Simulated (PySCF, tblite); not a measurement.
# C4H11GaSSi: geometry, infrared bands and NMR shifts

What infrared bands and NMR shifts should C4H11GaSSi (`[SiH3]SC[C]1([GaH2])CC1`) show?

Computed with tblite 0.8.0 and PySCF 2.14.0, with density-fitted response routines of our own, on a single molecule in the gas phase. Atoms are numbered from 0 throughout.

### 1 Starting geometry

18 atoms, charge 0, multiplicity 1; geometry from: force field or distance geometry start.

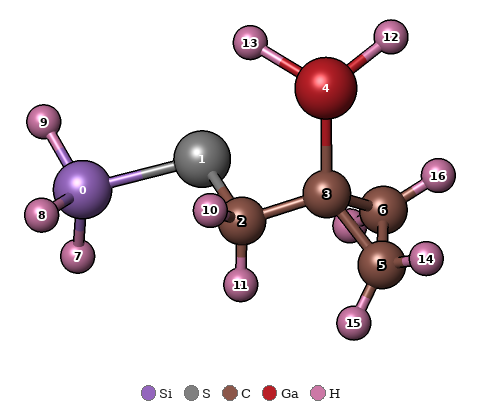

As it starts; silicon purple, sulfur grey, carbon brown, gallium red, hydrogen pink, atoms numbered; sticks join atoms by distance.

### 2 Optimising the geometry with GFN2-xTB

The job: settings as JSON, then the geometry in Å.

```
{"job": {"kind": "relax", "xc": "GFN2-xTB", "basis": "xTB"}, "charge": 0, "multiplicity": 1}
Si    -3.075100     1.265800    -0.108200
S     -0.975400     1.021600    -0.400900
C     -0.375400    -0.389800     0.570800
C      1.122100    -0.462300     0.281800
Ga     1.908600     1.134900     0.852800
C      1.523700    -1.899200    -0.052700
C      1.539600    -0.852700    -1.129900
H     -3.829700     0.385500    -1.008400
H     -3.487600     0.894100     1.268700
H     -3.418400     2.653100    -0.411700
H     -0.510000    -0.195900     1.646700
H     -0.856200    -1.352400     0.295600
H      3.100300     1.643000     0.181900
H      0.897500     2.364600     0.814100
H      2.468400    -2.176500     0.473800
H      0.729200    -2.657100     0.017600
H      2.560200    -0.600900    -1.478700
H      0.669400    -0.769200    -1.824900
```

Command:

```bash
> OMP_NUM_THREADS=1 python probes_run.py task.json out
```

One launch serves the whole session: the jobs run in the order shown.

Standard output:

```text
step      E/eV     max force
  0    -551.50497    2.846
  1    -551.77180    1.413
  2    -551.96500    0.910
  3    -552.07671    1.165
  4    -552.23129    1.063
  5    -552.32801    0.839
  6    -552.39102    0.586
  7    -552.43458    0.500
  8    -552.46662    0.526
  9    -552.49185    0.539
 10    -552.51837    0.489
 11    -552.53907    0.340
 12    -552.55741    0.377
 13    -552.57768    0.319
 14    -552.59844    0.441
 15    -552.61754    0.468
 16    -552.63497    0.374
 17    -552.65037    0.305
 18    -552.66664    0.377
 19    -552.68809    0.447
 20    -552.70994    0.438
 21    -552.72513    0.244
 22    -552.73492    0.205
 23    -552.74163    0.235
 24    -552.74872    0.279
 25    -552.75963    0.264
 26    -552.77292    0.331
 27    -552.78627    0.292
 28    -552.79717    0.240
 29    -552.80589    0.244
 30    -552.81362    0.259
 31    -552.82079    0.214
 32    -552.82741    0.167
 33    -552.83202    0.164
 34    -552.83586    0.183
 35    -552.84124    0.231
 36    -552.84826    0.211
 37    -552.85651    0.249
 38    -552.86437    0.253
 39    -552.87196    0.211
 40    -552.88034    0.233
 41    -552.88910    0.274
 42    -552.89917    0.306
 43    -552.90969    0.260
 44    -552.91796    0.217
 45    -552.92403    0.200
 46    -552.93151    0.209
 47    -552.93867    0.188
 48    -552.94526    0.180
 49    -552.94944    0.174
 50    -552.95235    0.194
 51    -552.95556    0.143
 52    -552.95937    0.117
 53    -552.96194    0.128
 54    -552.96489    0.119
 55    -552.96728    0.132
 56    -552.96860    0.101
 57    -552.96988    0.086
 58    -552.97139    0.126
 59    -552.97324    0.144
 60    -552.97505    0.126
 61    -552.97657    0.096
 62    -552.97779    0.085
 63    -552.97896    0.100
 64    -552.98032    0.109
 65    -552.98193    0.093
 66    -552.98357    0.092
 67    -552.98489    0.080
 68    -552.98585    0.079
 69    -552.98662    0.090
 70    -552.98752    0.090
 71    -552.98881    0.133
 72    -552.99029    0.120
 73    -552.99152    0.082
 74    -552.99228    0.073
 75    -552.99291    0.072
 76    -552.99396    0.115
 77    -552.99572    0.152
 78    -552.99838    0.157
 79    -553.00141    0.119
 80    -553.00429    0.120
 81    -553.00703    0.136
 82    -553.00946    0.131
 83    -553.01178    0.146
 84    -553.01446    0.120
 85    -553.01751    0.119
 86    -553.02065    0.102
 87    -553.02286    0.102
 88    -553.02570    0.095
 89    -553.02790    0.098
 90    -553.03023    0.107
 91    -553.03283    0.145
 92    -553.03708    0.173
 93    -553.04371    0.193
 94    -553.05606    0.210
 95    -553.06039    0.198
 96    -553.06619    0.144
 97    -553.07270    0.198
 98    -553.07589    0.189
 99    -553.08004    0.153
100    -553.08403    0.129
101    -553.08712    0.125
102    -553.08948    0.185
103    -553.09155    0.127
104    -553.09284    0.076
105    -553.09344    0.055
106    -553.09380    0.048
107    -553.09431    0.054
108    -553.09499    0.050
109    -553.09571    0.058
110    -553.09642    0.058
111    -553.09704    0.057
112    -553.09754    0.046
113    -553.09794    0.045
114    -553.09835    0.040
115    -553.09889    0.046
116    -553.09954    0.053
117    -553.10020    0.054
118    -553.10088    0.064
119    -553.10175    0.078
120    -553.10302    0.086
121    -553.10457    0.088
122    -553.10589    0.072
123    -553.10670    0.079
124    -553.10730    0.076
125    -553.10809    0.074
126    -553.10937    0.090
127    -553.11094    0.078
128    -553.11225    0.072
129    -553.11307    0.077
130    -553.11383    0.064
131    -553.11465    0.066
132    -553.11577    0.075
133    -553.11672    0.075
134    -553.11774    0.077
135    -553.11886    0.091
136    -553.12016    0.078
137    -553.12139    0.076
138    -553.12241    0.082
139    -553.12319    0.063
140    -553.12387    0.078
141    -553.12449    0.060
142    -553.12500    0.053
143    -553.12538    0.052
144    -553.12576    0.046
145    -553.12632    0.063
146    -553.12707    0.073
147    -553.12784    0.059
148    -553.12841    0.046
149    -553.12884    0.046
150    -553.12920    0.049
151    -553.12958    0.049
152    -553.12997    0.049
153    -553.13033    0.047
154    -553.13071    0.043
155    -553.13120    0.052
156    -553.13176    0.057
157    -553.13236    0.050
158    -553.13285    0.056
159    -553.13333    0.071
160    -553.13378    0.071
161    -553.13431    0.052
162    -553.13484    0.043
163    -553.13540    0.047
164    -553.13605    0.057
165    -553.13681    0.072
166    -553.13781    0.076
167    -553.13931    0.105
168    -553.14152    0.145
169    -553.14436    0.162
170    -553.14548    0.291
171    -553.14568    0.239
172    -553.15217    0.112
173    -553.15430    0.158
174    -553.15640    0.129
175    -553.15929    0.209
176    -553.16092    0.152
177    -553.16238    0.241
178    -553.16572    0.143
179    -553.16874    0.148
180    -553.17360    0.176
181    -553.17997    0.293
182    -553.18289    0.401
183    -553.18815    0.422
184    -553.20179    0.237
185    -553.20689    0.352
186    -553.21505    0.157
187    -553.22111    0.178
188    -553.22550    0.122
189    -553.22813    0.118
190    -553.23121    0.115
191    -553.23155    0.204
192    -553.23431    0.110
193    -553.23573    0.077
194    -553.23767    0.069
195    -553.23997    0.096
196    -553.24127    0.078
197    -553.24206    0.062
198    -553.24250    0.045
199    -553.24284    0.053
200    -553.24312    0.035
201    -553.24335    0.032
202    -553.24348    0.028
203    -553.24359    0.027
204    -553.24369    0.024
205    -553.24378    0.019
206    -553.24387    0.018
207    -553.24397    0.018
208    -553.24407    0.019
209    -553.24415    0.017
210    -553.24420    0.017
211    -553.24425    0.016
212    -553.24429    0.012
213    -553.24432    0.013
214    -553.24434    0.009
```

Along the way: (not every step is listed)

```tsv
step	energy from step 0 (eV)	largest force (eV/Å)
0	0.0000	2.8455
1	-0.2668	1.4134
2	-0.4600	0.9098
3	-0.5717	1.1647
4	-0.7263	1.0633
5	-0.8230	0.8393
6	-0.8861	0.5860
7	-0.9296	0.4999
8	-0.9617	0.5262
28	-1.2922	0.2398
48	-1.4403	0.1797
68	-1.4809	0.0787
88	-1.5207	0.0954
108	-1.5900	0.0498
128	-1.6073	0.0717
148	-1.6234	0.0462
168	-1.6366	0.1450
188	-1.7205	0.1223
208	-1.7391	0.0187
209	-1.7392	0.0167
210	-1.7392	0.0168
211	-1.7393	0.0156
212	-1.7393	0.0122
213	-1.7394	0.0127
214	-1.7394	0.0087
```

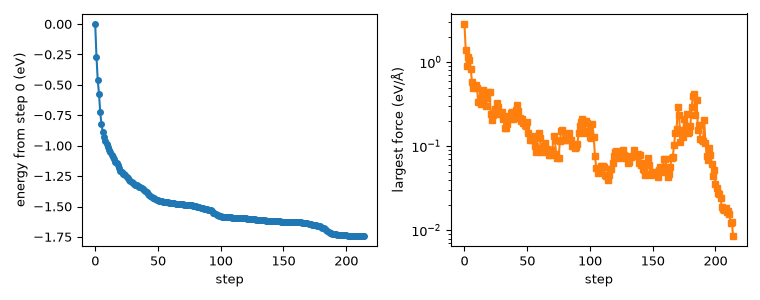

Energy and largest force along the relaxation.

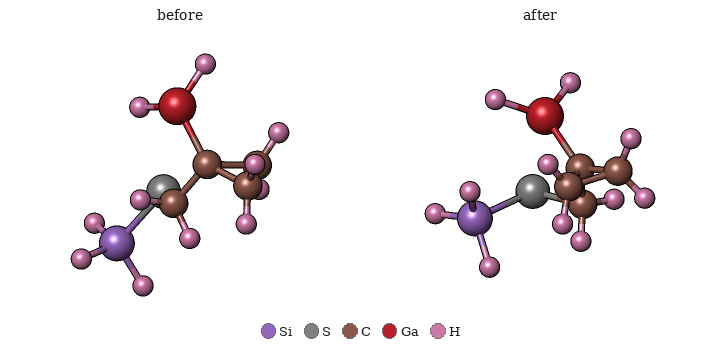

Before and after, at one scale.

Distances of close pairs at the start and the end, largest changes first:

```tsv
bond	before (Å)	after (Å)	change (Å)
S1–Ga4	3.147	2.510	-0.637
C3–Ga4	1.870	2.032	+0.162
Ga4–H12	1.459	1.558	+0.099
Si0–S1	2.134	2.182	+0.048
C6–H17	1.117	1.082	-0.035
C5–H14	1.116	1.084	-0.032
Ga4–H13	1.592	1.565	-0.027
C6–H16	1.108	1.082	-0.026
```

The next job starts from the end point, and lists it.

### 3 Infrared spectrum with GFN2-xTB

The job: settings as JSON, then the geometry in Å.

```
{"job": {"kind": "ir", "xc": "GFN2-xTB", "basis": "xTB"}, "charge": 0, "multiplicity": 1}
Si    -2.155084     0.928112     0.986966
S     -1.291737     1.316397    -0.978973
C     -0.452492    -0.290206    -1.270950
C      0.775503    -0.298369    -0.376067
Ga     1.061418     1.705387    -0.197621
C      0.786713    -1.292567     0.763731
C      1.649484    -1.522604    -0.434781
H     -2.945926    -0.273721     0.731952
H     -1.118220     0.718026     1.994560
H     -2.956644     2.126852     1.187390
H     -1.164957    -1.101138    -1.102549
H     -0.177139    -0.272871    -2.328325
H      1.717195     2.539002    -1.338725
H      0.975186     2.389307     1.207591
H      1.271215    -1.007518     1.690972
H     -0.068062    -1.943715     0.903108
H      2.719534    -1.399532    -0.334589
H      1.365251    -2.314522    -1.115345
```

Standard output:

```text
mode    cm-1     km/mol
  1      50.0      0.77
  2      87.7      0.60
  3     128.9      0.36
  4     139.2      0.34
  5     176.4      3.59
  6     189.8     25.22
  7     214.4     10.54
  8     291.1      7.40
  9     347.0      2.23
 10     386.8     17.06
 11     420.3     38.57
 12     430.9     36.00
 13     464.1    141.05
 14     501.7    278.43
 15     539.6     22.17
 16     578.3     38.63
 17     703.1    119.78
 18     710.3    203.83
 19     712.5    304.29
 20     749.5    103.25
 21     758.9    366.05
 22     806.5      0.66
 23     830.6      5.86
 24     882.8      2.81
 25     912.0      1.13
 26     969.6      1.14
 27    1018.5      8.96
 28    1055.6      0.61
 29    1063.1      0.43
 30    1110.1      5.20
 31    1147.7      0.40
 32    1158.3      0.53
 33    1203.9     18.29
 34    1338.8      2.92
 35    1435.3      0.16
 36    1446.0      1.14
 37    1478.2      0.57
 38    1615.5    249.44
 39    1683.4    544.43
 40    2274.5    140.52
 41    2286.8    164.93
 42    2334.6    174.25
 43    2936.7     30.42
 44    2954.2      8.04
 45    3027.2     17.31
 46    3036.3     28.23
 47    3055.5     31.91
 48    3066.2     49.56
```

Which atoms move in the most intense modes:

```tsv
cm⁻¹	km/mol	atoms
502	278.4	H12 49 %, H13 34 %
710	203.8	H9 53 %, H7 32 %
712	304.3	H13 36 %, H12 29 %, C2 20 %
759	366.1	H7 41 %, H9 26 %, H8 24 %
1616	249.4	H13 82 %, H12 17 %
1683	544.4	H12 82 %, H13 16 %
2287	164.9	H7 96 %
2335	174.2	H9 96 %
```

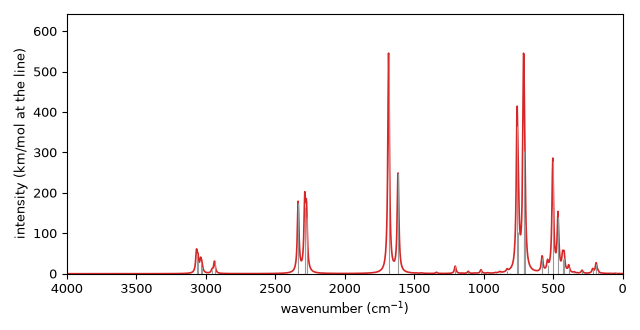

The infrared spectrum from these modes, unscaled. Lines are broadened to a width of 14 cm⁻¹ (Lorentzian).

### 4 NMR shieldings: PBE0/pcSseg-1

Settings changed since step 3:

```diff
@@ -1,2 +1,2 @@
-{"job": {"kind": "ir", "xc": "GFN2-xTB", "basis": "xTB"}, "charge": 0, "multiplicity": 1}
+{"job": {"kind": "nmr", "xc": "PBE0", "basis": "pcSseg-1"}, "charge": 0, "multiplicity": 1}
 Si    -2.155084     0.928112     0.986966
```

With the program's defaults for keys left out, this is: GIAO PBE0/pcSseg-1 NMR shielding, non-relativistic, gas phase.

Standard output:

```text
coarse grid: 68056 points
cycle   1  E = -2770.4973135602  dE =  1.855e-01  |g| = 9.757e-01  |ddm| = 4.006e+00
cycle   2  E = -2770.4482143126  dE =  4.910e-02  |g| = 1.125e+00  |ddm| = 1.167e+00
cycle   3  E = -2770.5838647606  dE = -1.357e-01  |g| = 9.777e-02  |ddm| = 7.501e-01
cycle   4  E = -2770.5853262023  dE = -1.461e-03  |g| = 4.488e-02  |ddm| = 1.459e-01
cycle   5  E = -2770.5858236238  dE = -4.974e-04  |g| = 8.999e-03  |ddm| = 5.763e-02
cycle   6  E = -2770.5858422296  dE = -1.861e-05  |g| = 2.306e-03  |ddm| = 1.253e-02
cycle   7  E = -2770.5858436802  dE = -1.451e-06  |g| = 5.570e-04  |ddm| = 3.566e-03
final grid: 140888 points
cycle   8  E = -2770.5858737944  dE = -1.039e-07  |g| = 7.130e-04  |ddm| = 3.526e-03
cycle   9  E = -2770.5858736566  dE =  1.378e-07  |g| = 1.012e-03  |ddm| = 2.103e-03
cycle  10  E = -2770.5858739344  dE = -2.778e-07  |g| = 7.080e-05  |ddm| = 1.208e-03
cycle  11  E = -2770.5858739356  dE = -1.206e-09  |g| = 1.663e-05  |ddm| = 9.522e-05
cycle  12  E = -2770.5858739357  dE = -6.457e-11  |g| = 4.816e-06  |ddm| = 2.591e-05
converged SCF energy = -2770.5858739357

GIAO shielding tensors (ppm)
atom      isotropic    diamagn.    paramagn.     s11        s22        s33       span
  0 Si     386.940     879.108    -492.168    333.765    383.303    443.752    109.987
  1 S      648.198    1058.747    -410.548    477.219    601.733    865.643    388.424
  2 C      133.114     251.439    -118.326     98.384    139.833    161.124     62.740
  3 C      169.344     256.931     -87.587    118.614    162.596    226.823    108.210
  4 Ga    1410.270    2637.361   -1227.091   1337.236   1416.446   1477.129    139.892
  5 C      167.511     249.737     -82.225    129.155    171.127    202.252     73.097
  6 C      176.500     253.374     -76.874    142.352    176.664    210.483     68.131
  7 H       26.912      29.327      -2.415     23.522     24.470     32.745      9.224
  8 H       26.095      29.400      -3.305     22.180     26.904     29.202      7.023
  9 H       26.994      28.566      -1.572     23.027     24.398     33.557     10.530
 10 H       29.711      32.830      -3.119     24.096     29.247     35.791     11.695
 11 H       27.658      31.577      -3.919     22.057     27.574     33.343     11.286
 12 H       26.253      28.809      -2.556     20.236     21.520     37.003     16.767
 13 H       26.529      28.849      -2.321     20.306     22.655     36.625     16.319
 14 H       30.832      31.261      -0.429     25.711     27.065     39.719     14.008
 15 H       31.270      31.862      -0.592     27.692     27.828     38.289     10.597
 16 H       31.173      31.441      -0.267     24.955     27.333     41.232     16.277
 17 H       31.566      31.909      -0.343     25.871     28.565     40.263     14.393
```

It took 49 s on 1 thread of Arm Neoverse V1, shared host; peak memory 0.97 GiB.

Shifts follow as δ = σ(reference) − σ, with reference shieldings (ppm) from runs at the same level and on the same kind of geometry: 1H TMS 31.72, 13C TMS 186.9, 29Si TMS 349.2, 33S CS2 504. The references are single molecules in the gas phase. Atoms listed in one row are averaged.

```tsv
atoms	environment	σ (ppm)	δ (ppm)
C2	sp3 CH2 bonded to S	133.1	53.8
C3	three-membered-ring carbon	169.3	17.6
C5, C6	three-membered-ring carbon	172.0	14.9
H12, H13		26.39	5.33
H7, H8, H9	hydrogen on a silicon bonded to S	26.67	5.05
H10, H11	hydrogen on an sp3 CH2 bonded to S	28.68	3.03
H14, H16	hydrogen on a three-membered-ring carbon	31.00	0.71
H15, H17	hydrogen on a three-membered-ring carbon	31.42	0.30
Si0	silicon bonded to S, 3 H	386.9	-37.8
S1		648	-144
Ga4		1410	–
```

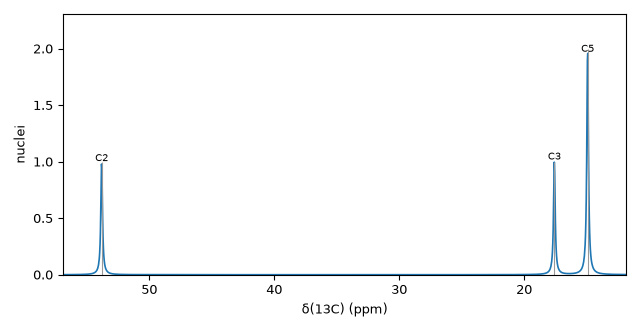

13C lines at the computed shifts, without couplings. Lines are broadened to a width of 0.16 ppm (Lorentzian).

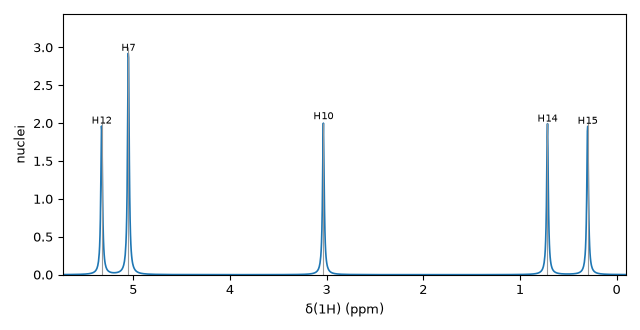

1H lines at the computed shifts, without couplings. Lines are broadened to a width of 0.02 ppm (Lorentzian).

Charges from the same density, by scheme (e):

```tsv
atoms	Mulliken	IAO	Hirshfeld	ESP fit
Si0	0.49	0.56	0.33	0.43
S1	-0.27	-0.03	0.02	-0.21
C2	-0.20	-0.31	-0.06	-0.40
C3	-0.72	-0.27	-0.12	0.00
Ga4	0.53	0.33	0.27	0.59
C5, C6	-0.15	-0.29	-0.10	-0.31
```

Hirshfeld charges:

Si0 0.33; S1 0.02; C2 -0.06; C3 -0.12; Ga4 0.27; C5 -0.10; C6 -0.10; H7 -0.07; H8 -0.05; H9 -0.06; H10 0.04; H11 0.05; H12 -0.15; H13 -0.15; H14 0.04; H15 0.04; H16 0.04; H17 0.04

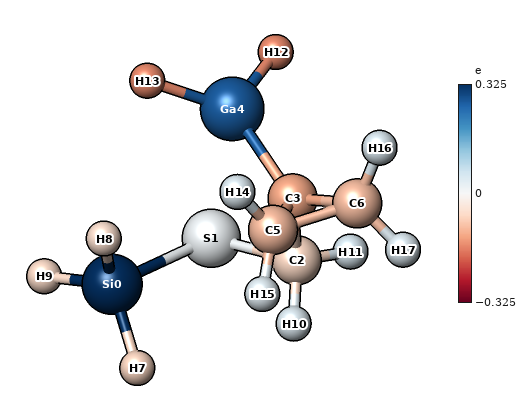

Hirshfeld charges, as colours on the atoms.

Mayer bond orders: Si0–S1 0.83, S1–C2 0.95, C2–C3 0.99, C3–Ga4 0.61, C3–C5 0.93, C5–C6 0.98, C6–C3 0.97.

Ring of atoms C3, C5, C6: NICS(0) -43.4, NICS(1) -8.8, NICS(1)zz -21.1 ppm (means of both faces).

In rings of three or four atoms NICS is ruled by the nearby σ bonds, so it says little on aromaticity.

### 5 Outcome

```
                                                               quantity                             value
                              strongest single infrared mode (GFN2-xTB)             1683 cm⁻¹, 544 km/mol
                                           zero-point energy (GFN2-xTB)                     78.2 kcal/mol
13C shifts against TMS (PBE0/pcSseg-1, means over atoms taken as alike)              53.8, 17.6, 14.9 ppm
 1H shifts against TMS (PBE0/pcSseg-1, means over atoms taken as alike)  5.33, 5.05, 3.03, 0.71, 0.30 ppm
                                29Si shifts against TMS (PBE0/pcSseg-1)                         -37.8 ppm
                                 33S shifts against CS2 (PBE0/pcSseg-1)                          -144 ppm
                                       shieldings of Ga (PBE0/pcSseg-1)                    Ga4 1410.3 ppm
```

In words: Over 214 steps the energy fell by 1.739 eV; of the close pairs, S1–Ga4 changed most, 3.147 to 2.510 Å. No mode is imaginary among the 48: a minimum at this level. The strongest single mode, at 1683 cm⁻¹, moves mainly H12. GFN2-xTB is a fitted tight-binding method: band positions and strengths are rough. Its intensities can rank the bands wrongly. At PBE0/pcSseg-1: Shielding is most anisotropic at S1 (span 388 ppm, paramagnetic term -411 ppm). Spin-orbit coupling is left out, which matters for shieldings and couplings at and beside the heavy atoms.
